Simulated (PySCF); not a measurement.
## Spin–spin coupling calculation, with input and output: C4H4F3NO

- system: C4H4F3NO
- method: PBE0/6-31G* indirect spin-spin coupling, non-relativistic, gas phase (PySCF 2.14.0)

The geometry comes from this level: GFN2-xTB. It belongs to a series of runs on one base structure; here: PBE0/6-31G*; aux def2-universal-jkfit. Figures and captions count atoms from 1; the log counts them from 0 in places.

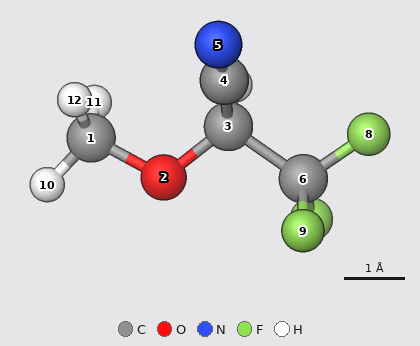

*The input geometry (ball-and-stick view, seen at a tilt; atoms are numbered from 1 in the order of the input).*

Bond lengths as drawn: C–C 1.46 to 1.54 Å, C–F 1.33 to 1.34 Å, C–H 1.09 to 1.11 Å, C–N 1.14 Å and C–O 1.40 to 1.41 Å.

## Input
```
{"job": {"kind": "j", "xc": "PBE0", "basis": "6-31G*", "scf": {"aux": "def2-universal-jkfit"}}, "charge": 0, "multiplicity": 1}
C     -1.913302     0.482798    -0.052414
O     -0.701828     0.250009     0.637706
C      0.321789    -0.266912    -0.166851
C      0.815072     0.690739    -1.154383
N      1.161967     1.458864    -1.922852
C      1.474399    -0.662570     0.774163
F      1.080304    -1.581065     1.656837
F      2.491117    -1.198141     0.083987
F      1.957802     0.370531     1.455718
H     -2.601670     0.869682     0.694253
H     -2.309722    -0.447248    -0.473767
H     -1.783275     1.218264    -0.851900
H      0.002961    -1.184464    -0.698226
```

The first line tells a small driver script what to run in PySCF; the rest is the geometry in Å.

Machine: 1 CPU thread, shared host.

Command:
```bash
OMP_NUM_THREADS=1 python <driver script> task.json out
```

## The program's output
```
final grid: 123336 points
cycle   1  E = -583.4578932647  dE =  1.536e+00  |g| = 1.100e+00  |ddm| = 3.751e+00
cycle   2  E = -582.9970029733  dE =  4.609e-01  |g| = 1.936e+00  |ddm| = 2.215e+00
cycle   3  E = -583.6662824309  dE = -6.693e-01  |g| = 2.868e-01  |ddm| = 1.573e+00
cycle   4  E = -583.6818108239  dE = -1.553e-02  |g| = 1.037e-01  |ddm| = 2.681e-01
cycle   5  E = -583.6840527940  dE = -2.242e-03  |g| = 1.555e-02  |ddm| = 8.982e-02
cycle   6  E = -583.6841006931  dE = -4.790e-05  |g| = 5.495e-03  |ddm| = 1.747e-02
cycle   7  E = -583.6841058919  dE = -5.199e-06  |g| = 1.225e-03  |ddm| = 4.609e-03
cycle   8  E = -583.6841061660  dE = -2.740e-07  |g| = 2.849e-04  |ddm| = 1.257e-03
cycle   9  E = -583.6841061827  dE = -1.677e-08  |g| = 7.881e-05  |ddm| = 2.960e-04
cycle  10  E = -583.6841061841  dE = -1.359e-09  |g| = 1.430e-05  |ddm| = 7.447e-05
cycle  11  E = -583.6841061841  dE = -3.820e-11  |g| = 8.478e-06  |ddm| = 1.884e-05
converged SCF energy = -583.6841061841

Indirect spin-spin couplings (Hz)
  i      j    bonds     total        FC       PSO       DSO        SD
  0 C    6 F    4     -0.218    -0.082     0.079    -0.195    -0.021
  0 C    7 F    4      1.384     1.183     0.175    -0.291     0.318
  0 C    9 H    1    153.145   152.290     0.055     0.801         -
  0 C   10 H    1    148.069   147.104     0.119     0.847         -
  0 C   11 H    1    150.945   150.018     0.067     0.859         -
  0 C   12 H    3      2.365     2.305    -0.027     0.087         -
  1 O    6 F    3      1.853     0.848     1.266    -0.108    -0.153
  1 O    7 F    3     -2.127    -3.012     1.025     0.164    -0.304
  1 O    8 F    3      1.978     1.089     1.041    -0.105    -0.047
  1 O    9 H    2    -12.116   -11.494    -0.637     0.015         -
  1 O   10 H    2     -1.923    -1.588    -0.418     0.083         -
  1 O   11 H    2     -2.125    -1.759    -0.444     0.078         -
  1 O   12 H    2     -3.366    -2.945    -0.433     0.012         -
  2 C    6 F    2     39.606    40.651    -2.199     0.225     0.929
  2 C    7 F    2     40.831    43.639    -3.288     0.238     0.242
  2 C    8 F    2     26.830    26.971    -1.858     0.204     1.513
  2 C    9 H    3     11.046    11.267     0.266    -0.486         -
  2 C   10 H    3      1.667     1.666    -0.140     0.141         -
  2 C   11 H    3      1.954     1.954    -0.116     0.115         -
  2 C   12 H    1    174.029   172.870    -0.380     1.539         -
  3 C    6 F    3      8.808     9.122     0.108    -0.238    -0.184
  3 C    7 F    3     -1.776    -1.929    -0.269     0.273     0.150
  3 C    8 F    3     -1.679    -1.671    -0.264     0.243     0.013
  3 C    9 H    4     -0.436    -0.349     0.149    -0.236         -
  3 C   10 H    4      0.640     0.637     0.007    -0.004         -
  3 C   11 H    4      0.742     0.534    -0.263     0.471         -
  3 C   12 H    2     -4.890    -4.897    -0.239     0.246         -
  4 N    8 F    4     -0.169    -0.093    -0.051     0.040    -0.065
  4 N   12 H    3     -1.926    -1.750    -0.337     0.161         -
  5 C    6 F    1   -259.722  -236.848   -29.851     1.621     5.357
  5 C    7 F    1   -258.659  -239.516   -27.086     1.610     6.333
  5 C    8 F    1   -265.707  -241.212   -31.094     1.639     4.960
  5 C    9 H    4      0.440     0.485     0.154    -0.199         -
  5 C   10 H    4     -0.316    -0.319     0.086    -0.083         -
  5 C   11 H    4     -0.574    -0.561     0.137    -0.150         -
  5 C   12 H    2     -5.698    -5.956    -0.254     0.512         -
  6 F    7 F    2    141.082   102.430    -8.904    -0.032    47.589
  6 F    8 F    2    114.173   101.434   -30.200    -0.018    42.957
  6 F    9 H    5     -0.427    -0.074     0.278    -0.606    -0.025
  6 F   10 H    5     -0.254     0.028    -0.003    -0.233    -0.047
  6 F   12 H    3     -1.174    -1.099    -0.124     0.497    -0.448
  7 F    8 F    2    134.993   102.313   -13.704    -0.012    46.395
  7 F    9 H    5      1.083     1.539     0.703    -1.211     0.052
  7 F   10 H    5     -0.486    -0.148     0.407    -0.739    -0.006
  7 F   11 H    5     -0.518    -0.179     0.524    -0.909     0.046
  7 F   12 H    3     -1.790    -1.313    -0.461     0.550    -0.565
  8 F   10 H    5      0.154     0.608     0.697    -1.110    -0.041
  8 F   11 H    5     -0.346    -0.002     0.333    -0.645    -0.033
  8 F   12 H    3     11.072    12.379     0.518    -1.881     0.056
  9 H   10 H    2    -15.276   -14.032     1.188    -2.431         -
  9 H   11 H    2    -15.415   -14.193     1.164    -2.386         -
  9 H   12 H    4     -1.172    -0.488     0.931    -1.615         -
 10 H   11 H    2    -11.480   -10.369     1.094    -2.205         -
 10 H   12 H    4      1.114     0.498    -1.294     1.911         -
 11 H   12 H    4      0.751     0.959     0.054    -0.262         -
```

## Results in brief

- outcome: converged
- total energy: −583.684106 hartree
- HOMO: −8.73 eV
- LUMO: −0.01 eV
- dipole moment: 3.47 D
- wall time: 24 s
- peak memory: 0.73 GiB

## Remarks

Settings chosen away from the usual ones: PBE0/6-31G*; aux def2-universal-jkfit.

Hardware used: one thread of Arm Neoverse V2. The machine was shared with other jobs.
